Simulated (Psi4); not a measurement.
Property calculation of AlH$_{3}$F (charge −1)

System: AlH$_{3}$F, charge −1.
Method: MS2h/cc-pVQZ, RKS (Psi4 1.11).

The geometry comes from this level: GFN2-xTB.

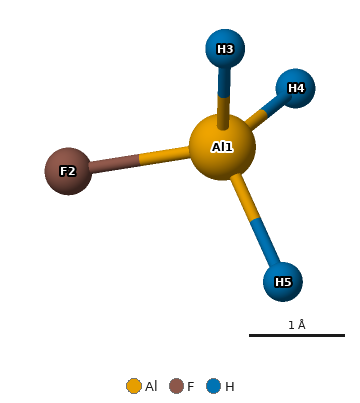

Fig. 1: The structure (ball-and-stick view, seen at a tilt; atoms are numbered from 1 in the order of the input). Sticks mark near contacts. Bond lengths as drawn: Al–F 1.70 Å and Al–H 1.61 Å.

The input (run.py):
```python
import psi4

psi4.set_memory('1600 MB')
psi4.set_num_threads(1)
psi4.set_output_file('alfh3.out', False)

with open('alfh3.xyz') as f:
    atoms = ''.join(f.readlines()[2:])
mol = psi4.geometry('-1 1\n' + atoms + 'symmetry c1')

psi4.set_options(dict(basis='cc-pVQZ', scf_type='df'))

energy_value, wavefunction = psi4.energy('ms2h', return_wfn=True)
psi4.oeprop(wavefunction, 'WIBERG_LOWDIN_INDICES', 'ESP_AT_NUCLEI', 'MULTIPOLE(3)', 'QUADRUPOLE', 'LOWDIN_CHARGES')
print('E =', round(energy_value, 9))
for k, v in sorted(psi4.core.scalar_variables().items()):
    print(f'{k:45s} {v:18.10f}')
```

File alfh3.xyz:
```
5
AlFH3
Al    -0.000570     0.000210    -0.037540
F      0.011440    -0.019350     1.657940
H      1.529880     0.011490    -0.550320
H     -0.774560     1.332620    -0.519830
H     -0.766190    -1.324970    -0.550240
```

Run on 1 thread of Intel Xeon (Granite Rapids), 128 GiB of memory available, shared host.

Launch command:
```bash
python run.py
```

The program's output:
```
Psi4 1.11 release

   => Loading Basis Set <=

    Name: CC-PVQZ
    Role: ORBITAL
    Keyword: BASIS

         ---------------------------------------------------------
                                   SCF
                              RKS Reference
                        1 Threads,   1525 MiB Core
         ---------------------------------------------------------

  ==> Geometry <==

    Molecular point group: c1
    Full point group: C1

    Geometry (in Angstrom), charge = -1, multiplicity = 1:

       Center              X                  Y                   Z               Mass
    ------------   -----------------  -----------------  -----------------  -----------------
         AL          -0.004467834266     0.007202639074    -0.626320494699    26.981538530000
         F            0.007542165734    -0.012357360926     1.069159505301    18.998403162730
         H            1.525982165734     0.018482639074    -1.139100494699     1.007825032230
         H           -0.778457834266     1.339612639074    -1.108610494699     1.007825032230
         H           -0.770087834266    -1.317977360926    -1.139020494699     1.007825032230

  Running in c1 symmetry.

  Rotational constants: A =      2.36938  B =      0.42445  C =      0.42440 [cm^-1]
  Rotational constants: A =  71032.32643  B =  12724.68039  C =  12723.28798 [MHz]
  Nuclear repulsion =   55.225952683022818

  Charge       = -1
  Multiplicity = 1
  Electrons    = 26
  Nalpha       = 13
  Nbeta        = 13

  ==> Algorithm <==

  SCF Algorithm Type is DF.
  DIIS enabled.
  MOM disabled.
  Fractional occupation disabled.
  Guess Type is SAD.
  Energy threshold   = 1.00e-06
  Density threshold  = 1.00e-06
  Integral threshold = 1.00e-12

  ==> Primary Basis <==

  Basis Set: CC-PVQZ
    Blend: CC-PVQZ
    Number of shells: 62
    Number of basis functions: 204
    Number of Cartesian functions: 249
    Spherical Harmonics?: true
    Max angular momentum: 4

  ==> DFT Potential <==

   => LibXC <=

    Version 7.1.2

   => Composite Functional: MGGA_MS2H <=

   MGGA_MS2h Hybrid Meta-GGA XC Functional

    Deriv               =              1
    GGA                 =           TRUE
    Meta                =           TRUE

    Exchange Hybrid     =           TRUE
    MP2 Hybrid          =          FALSE

   => Exchange Functionals <=

    1.0000   XC_HYB_MGGA_X_MS2H

   => Exact (HF) Exchange <=

    0.0900               HF

   => Correlation Functionals <=

    1.0000   XC_GGA_C_REGTPSS

   => LibXC Density Thresholds  <==

    XC_GGA_C_REGTPSS:  1.00E-15
    XC_HYB_MGGA_X_MS2H:  1.00E-15

   => Molecular Quadrature <=

    Radial Scheme          =       TREUTLER
    Pruning Scheme         =           NONE
    Nuclear Scheme         =       TREUTLER

    Blocking Scheme        =         OCTREE
    BS radius alpha        =              1
    Pruning alpha          =              1
    Radial Points          =             75
    Spherical Points       =            302
    Total Points           =         110104
    Total Blocks           =            905
    Max Points             =            256
    Max Functions          =            204
    Weights Tolerance      =       1.00E-15

   => Loading Basis Set <=

    Name: (CC-PVQZ AUX)
    Role: JKFIT
    Keyword: DF_BASIS_SCF

  ==> Integral Setup <==

  DFHelper Memory: AOs need 0.135 GiB; user supplied 0.135 GiB.
  SCF_SUBTYPE=INCORE selected. In-core MEM_DF algorithm will be used.
  Using in-core AOs.

  ==> MemDFJK: Density-Fitted J/K Matrices <==

    J tasked:                   Yes
    K tasked:                   Yes
    wK tasked:                   No
    Memory [MiB]:               138
    Algorithm:                 Core
    Schwarz Cutoff:           1E-12
    Mask sparsity (%):       2.0569
    Fitting Condition:        1E-10

   => Auxiliary Basis Set <=

  Basis Set: (CC-PVQZ AUX)
    Blend: CC-PVQZ-JKFIT
    Number of shells: 107
    Number of basis functions: 407
    Number of Cartesian functions: 531
    Spherical Harmonics?: true
    Max angular momentum: 5

  Cached 50.1% of DFT collocation blocks in 0.598 [GiB].

  Minimum eigenvalue in the overlap matrix is 7.2437672974E-05.
  Reciprocal condition number of the overlap matrix is 1.1992776254E-05.
    Using symmetric orthogonalization.

  ==> Pre-Iterations <==

  SCF Guess: Superposition of Atomic Densities via on-the-fly atomic UHF (no occupation information).

   -------------------------
    Irrep   Nso     Nmo
   -------------------------
     A        204     204
   -------------------------
    Total     204     204
   -------------------------

  ==> Iterations <==

                           Total Energy        Delta E     RMS |[F,P]|

   @DF-RKS iter SAD:  -343.54781197616944   -3.43548e+02   0.00000e+00
   @DF-RKS iter   1:  -344.11969705246179   -5.71885e-01   2.77377e-03 DIIS/ADIIS
   @DF-RKS iter   2:  -343.96921947767009    1.50478e-01   4.66016e-03 DIIS/ADIIS
   @DF-RKS iter   3:  -344.25457978627151   -2.85360e-01   5.55465e-04 DIIS/ADIIS
   @DF-RKS iter   4:  -344.26051594538649   -5.93616e-03   8.10598e-05 DIIS
   @DF-RKS iter   5:  -344.26064638187819   -1.30436e-04   1.68882e-05 DIIS
   @DF-RKS iter   6:  -344.26065188566599   -5.50379e-06   1.88363e-06 DIIS
   @DF-RKS iter   7:  -344.26065195056287   -6.48969e-08   2.75308e-07 DIIS
  Energy and wave function converged.

  ==> Post-Iterations <==

   Electrons on quadrature grid:
      Ntotal   =   25.9999818273 ; deviation = -1.817e-05

    Orbital Energies [Eh]
    ---------------------

    Doubly Occupied:

       1A    -55.637966     2A    -24.317920     3A     -3.887457
       4A     -2.379687     5A     -2.378051     6A     -2.378045
       7A     -0.916648     8A     -0.221123     9A     -0.158329
      10A     -0.158321    11A     -0.145628    12A     -0.064414
      13A     -0.064386

    Virtual:

      14A      0.171102    15A      0.195612    16A      0.195666
      17A      0.229166    18A      0.267463    19A      0.267502
      20A      0.278843    21A      0.316871    22A      0.319541
      23A      0.319650    24A      0.389223    25A      0.389256
      26A      0.426579    27A      0.508539    28A      0.508712
      29A      0.516095    30A      0.601295    31A      0.625264
      32A      0.625370    33A      0.649263    34A      0.676348
      35A      0.676459    36A      0.715733    37A      0.726062
      38A      0.726648    39A      0.755795    40A      0.776358
      41A      0.776566    42A      0.856151    43A      0.890407
      44A      0.890921    45A      0.907548    46A      0.941464
      47A      0.948979    48A      0.949175    49A      1.009140
      50A      1.025285    51A      1.025523    52A      1.088453
      53A      1.088936    54A      1.162966    55A      1.300024
      56A      1.342594    57A      1.342816    58A      1.511436
      59A      1.574734    60A      1.574951    61A      1.636933
      62A      1.637254    63A      1.652817    64A      1.668552
      65A      1.668870    66A      1.710366    67A      1.736569
      68A      1.736880    69A      1.775209    70A      1.775700
      71A      1.833539    72A      1.841247    73A      1.841702
      74A      1.930621    75A      1.931470    76A      1.936558
      77A      1.962584    78A      2.006229    79A      2.096041
      80A      2.097064    81A      2.111627    82A      2.214633
      83A      2.214718    84A      2.300876    85A      2.397964
      86A      2.425573    87A      2.426776    88A      2.458030
      89A      2.478361    90A      2.478811    91A      2.544253
      92A      2.611483    93A      2.612110    94A      2.754303
      95A      2.805584    96A      2.805888    97A      2.823381
      98A      2.878865    99A      2.879700   100A      2.989899
     101A      2.990939   102A      3.037903   103A      3.085607
     104A      3.141443   105A      3.142470   106A      3.264816
     107A      3.265044   108A      3.370873   109A      3.481222
     110A      3.481474   111A      3.589538   112A      3.662228
     113A      3.662410   114A      3.841315   115A      4.594973
     116A      4.643275   117A      4.791067   118A      4.791901
     119A      4.923254   120A      4.952635   121A      4.952658
     122A      5.447497   123A      5.509997   124A      5.511382
     125A      5.933766   126A      5.933931   127A      6.031349
     128A      6.072793   129A      6.074126   130A      6.074267
     131A      6.131441   132A      6.136599   133A      6.136827
     134A      6.234511   135A      6.234944   136A      6.256514
     137A      6.268027   138A      6.314297   139A      6.314473
     140A      6.350191   141A      6.456078   142A      6.474412
     143A      6.474589   144A      6.525135   145A      6.525627
     146A      6.650263   147A      6.650455   148A      6.706438
     149A      7.643618   150A      7.643777   151A      7.743093
     152A      7.837968   153A      7.903271   154A      7.903741
     155A      7.951518   156A      8.041730   157A      8.076608
     158A      8.076955   159A      8.222750   160A      8.223299
     161A      8.248498   162A      8.300179   163A      8.351458
     164A      8.351705   165A      8.390063   166A      8.390468
     167A      8.718361   168A      8.767242   169A      8.768165
     170A      8.805140   171A      8.805495   172A      8.916498
     173A      9.064799   174A      9.065293   175A      9.152614
     176A     10.375510   177A     11.399125   178A     12.104264
     179A     12.106545   180A     12.120418   181A     12.121750
     182A     12.124983   183A     12.126970   184A     12.128071
     185A     12.128210   186A     12.333690   187A     12.386206
     188A     12.387827   189A     12.764797   190A     12.764955
     191A     13.555579   192A     15.189673   193A     15.207527
     194A     15.310397   195A     15.312372   196A     15.444058
     197A     15.444150   198A     15.513312   199A     16.403760
     200A     16.406760   201A     16.747978   202A     16.748005
     203A     16.808707   204A     52.634802

    Final Occupation by Irrep:
              A
    DOCC [    13 ]
    NA   [    13 ]
    NB   [    13 ]

  @DF-RKS Final Energy:  -344.26065195056287

   => Energetics <=

    Nuclear Repulsion Energy =             55.2259526830228182
    One-Electron Energy =                -594.9766969120992144
    Two-Electron Energy =                 223.3651841282947998
    DFT Exchange-Correlation Energy =     -27.8750918497812314
    Empirical Dispersion Energy =           0.0000000000000000
    VV10 Nonlocal Energy =                  0.0000000000000000
    Total Energy =                       -344.2606519505628739

Computation Completed

Properties will be evaluated at   0.000000,   0.000000,   0.000000 [a0]

Properties computed using the SCF density matrix

 Multipole Moments:

 ------------------------------------------------------------------------------------
     Multipole            Electronic (a.u.)      Nuclear  (a.u.)        Total (a.u.)
 ------------------------------------------------------------------------------------

 L = 1.  Multiply by 2.5417464519 to convert [e a0] to [Debye]
 Dipole X            :          0.0297028           -0.0241240            0.0055788
 Dipole Y            :         -0.0527797            0.0425868           -0.0101929
 Dipole Z            :          4.4570337           -3.6026917            0.8543420
 Magnitude           :                                                    0.8544210

 ------------------------------------------------------------------------------------

	total time  =         11 seconds =       0.18 minutes

Properties will be evaluated at   0.000000,   0.000000,   0.000000 [a0]
OEProp: No title given, name of density matrix used for the following properties is 'SCF density'

 Multipole Moments:

 ------------------------------------------------------------------------------------
     Multipole            Electronic (a.u.)      Nuclear  (a.u.)        Total (a.u.)
 ------------------------------------------------------------------------------------

 L = 1.  Multiply by 2.5417464519 to convert [e a0] to [Debye]
 Dipole X            :          0.0297028           -0.0241240            0.0055788
 Dipole Y            :         -0.0527797            0.0425868           -0.0101929
 Dipole Z            :          4.4570337           -3.6026917            0.8543420
 Magnitude           :                                                    0.8544210

 L = 2.  Multiply by 1.3450342976 to convert [e a0^2] to [Debye ang]
 Quadrupole XX       :        -33.6180916           12.6002341          -21.0178576
 Quadrupole XY       :          0.0042938           -0.0033089            0.0009849
 Quadrupole XZ       :         -0.4073616            0.3958781           -0.0114835
 Quadrupole YY       :        -33.6433345           12.6202028          -21.0231317
 Quadrupole YZ       :          0.6714334           -0.6517621            0.0196713
 Quadrupole ZZ       :        -91.2251720           68.6053655          -22.6198065
 Traceless XX        :         19.2107744          -18.6750334            0.5357410
 Traceless YY        :         19.1855316          -18.6550647            0.5304669
 Traceless ZZ        :        -38.3963060           37.3300981           -1.0662079

 L = 3.  Multiply by 0.7117614979 to convert [e a0^3] to [Debye ang^2]
 Octupole XXX        :        -24.9143040           17.7144161           -7.1998879
 Octupole XXY        :         -0.8278010            0.4941688           -0.3336322
 Octupole XXZ        :         49.1041625          -26.9895769           22.1145856
 Octupole XYY        :         26.2663584          -18.4509880            7.8153704
 Octupole XYZ        :          0.3108788           -0.2208466            0.0900322
 Octupole XZZ        :         -0.5818467            0.5332662           -0.0485805
 Octupole YYY        :         -1.4756605            0.7733639           -0.7022966
 Octupole YYZ        :         48.7899567          -26.7731014           22.0168554
 Octupole YZZ        :          0.9528314           -0.8766963            0.0761352
 Octupole ZZZ        :         13.3398771           23.5325805           36.8724576

 ------------------------------------------------------------------------------------

 Electrostatic potentials at the nuclear coordinates:
 ---------------------------------------------
   Center     Electrostatic Potential (a.u.)
 ---------------------------------------------
    1 AL           -44.766787714491
    2  F           -26.864191933630
    3  H            -1.381744818725
    4  H            -1.381696482556
    5  H            -1.381790744274
 ---------------------------------------------

 Multipole Moments:

 ------------------------------------------------------------------------------------
     Multipole            Electronic (a.u.)      Nuclear  (a.u.)        Total (a.u.)
 ------------------------------------------------------------------------------------

 L = 1.  Multiply by 2.5417464519 to convert [e a0] to [Debye]
 Dipole X            :          0.0297028           -0.0241240            0.0055788
 Dipole Y            :         -0.0527797            0.0425868           -0.0101929
 Dipole Z            :          4.4570337           -3.6026917            0.8543420
 Magnitude           :                                                    0.8544210

 L = 2.  Multiply by 1.3450342976 to convert [e a0^2] to [Debye ang]
 Quadrupole XX       :        -33.6180916           12.6002341          -21.0178576
 Quadrupole XY       :          0.0042938           -0.0033089            0.0009849
 Quadrupole XZ       :         -0.4073616            0.3958781           -0.0114835
 Quadrupole YY       :        -33.6433345           12.6202028          -21.0231317
 Quadrupole YZ       :          0.6714334           -0.6517621            0.0196713
 Quadrupole ZZ       :        -91.2251720           68.6053655          -22.6198065
 Traceless XX        :         19.2107744          -18.6750334            0.5357410
 Traceless YY        :         19.1855316          -18.6550647            0.5304669
 Traceless ZZ        :        -38.3963060           37.3300981           -1.0662079

 ------------------------------------------------------------------------------------
  Lowdin Charges: (a.u.)
   Center  Symbol    Alpha    Beta     Spin     Total
       1    AL     6.88427  6.88427  0.00000 -0.76855
       2     F     4.37620  4.37620  0.00000  0.24760
       3     H     0.57984  0.57984  0.00000 -0.15969
       4     H     0.57981  0.57981  0.00000 -0.15963
       5     H     0.57987  0.57987  0.00000 -0.15973

  Total alpha = 13.00000, Total beta = 13.00000, Total charge = -1.00000

  Wiberg Bond Indices using Orthogonal Lowdin Orbitals:

  Irrep: 1 Size: 5 x 5

                 1                   2                   3                   4                   5

    1     0.00000000000000     2.08616695168152     1.00579117983800     1.00564175658561     1.00584265907934
    2     2.08616695168152     0.00000000000000     0.03006510769912     0.03004982171822     0.03006586947160
    3     1.00579117983800     0.03006510769912     0.00000000000000     0.03744687754148     0.03745610902808
    4     1.00564175658561     0.03004982171822     0.03744687754148     0.00000000000000     0.03737958145448
    5     1.00584265907934     0.03006586947160     0.03745610902808     0.03737958145448     0.00000000000000

  Atomic Valences:

 #  #
 Irrep: 1
      1:    5.103442547184469
      2:    2.176347750570467
      3:    1.110759274106683
      4:    1.110518037299791
      5:    1.110744219033506
```

Standard output:
```
E = -344.260651951
CURRENT ENERGY                                   -344.2606519506
CURRENT REFERENCE ENERGY                         -344.2606519506
DD SOLVATION ENERGY                                 0.0000000000
DFT FUNCTIONAL TOTAL ENERGY                      -344.2606519506
DFT TOTAL ENERGY                                 -344.2606519506
DFT VV10 ENERGY                                     0.0000000000
DFT XC ENERGY                                     -27.8750918498
ESP AT CENTER 1                                   -44.7667877145
ESP AT CENTER 2                                   -26.8641919336
ESP AT CENTER 3                                    -1.3817448187
ESP AT CENTER 4                                    -1.3816964826
ESP AT CENTER 5                                    -1.3817907443
GRID ELECTRONS ALPHA                               12.9999909136
GRID ELECTRONS BETA                                12.9999909136
GRID ELECTRONS TOTAL                               25.9999818273
NUCLEAR REPULSION ENERGY                           55.2259526830
ONE-ELECTRON ENERGY                              -594.9766969121
PCM POLARIZATION ENERGY                             0.0000000000
PE ENERGY                                           0.0000000000
SCF ITERATION ENERGY                             -344.2606519506
SCF ITERATIONS                                      7.0000000000
SCF TOTAL ENERGY                                 -344.2606519506
TWO-ELECTRON ENERGY                               223.3651841283
XC GRID RADIAL POINTS                              75.0000000000
XC GRID SPHERICAL POINTS                          302.0000000000
XC GRID TOTAL POINTS                           110104.0000000000
```

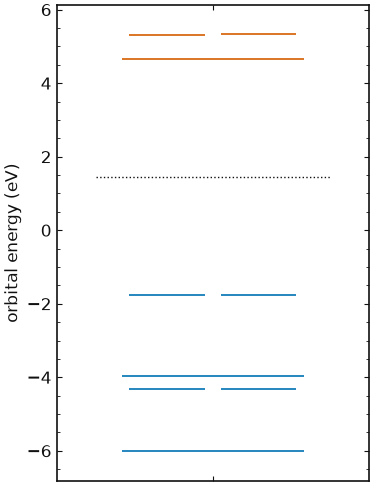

Fig. 2: Orbital energies near the frontier; the dotted line parts filled from empty levels, and levels within 0.02 eV of each other stand side by side. Highest filled −1.75 eV, lowest empty 4.66 eV, 6.41 eV apart.

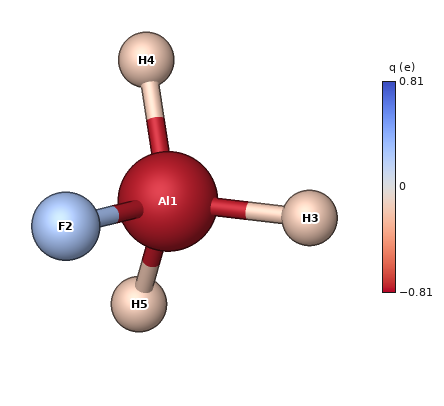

Fig. 3: Löwdin charges, as the colour of each atom (ball-and-stick view, seen at a tilt; atoms are numbered from 1 in the order of the input). By element: Al −0.77, F +0.25 and H −0.16 e.

Summary:

```json
{"quantity": "outcome", "value": "converged"}
{"quantity": "total energy", "value": "−344.260652 hartree"}
{"quantity": "basis functions", "value": "204"}
{"quantity": "HOMO", "value": "−1.75 eV"}
{"quantity": "LUMO", "value": "4.66 eV"}
{"quantity": "wall time", "value": "11 s"}
{"quantity": "peak memory", "value": "1 GiB"}
```
